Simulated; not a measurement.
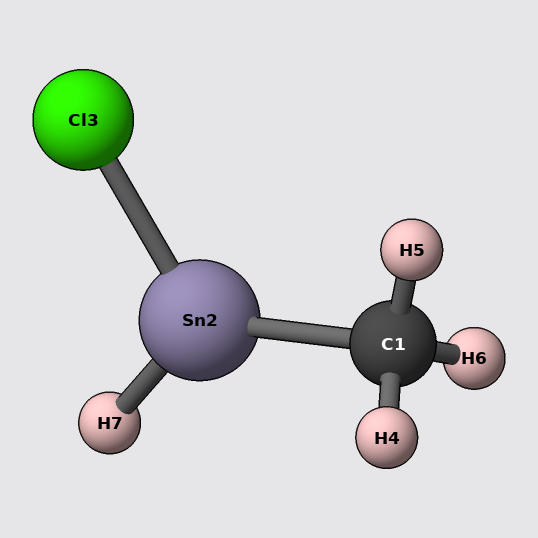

The questions are on Mulliken charges. The species has charge +1 and is a spin singlet. The geometry was computed by an optimisation with PBE0-D4/def2-TZVP. No frequency run is at hand to confirm it as a minimum. Level of theory: RKS PBE0-D4/def2-TZVP, core potentials on Sn.

List the Mulliken charges.

```tsv
atom	value (e)
C1	−0.52
Sn2	0.93
Cl3	−0.16
H4	0.21
H5	0.21
H6	0.21
H7	0.12
```

Mulliken values depend strongly on the basis set and can even reverse the polarity of a bond.

Time and hardware: the PBE0-D4/def2-TZVP relaxation behind this (7 atoms in its input) took 28 s of wall time on 2 threads of Arm Neoverse V2. The host was shared, and the program was a development build.
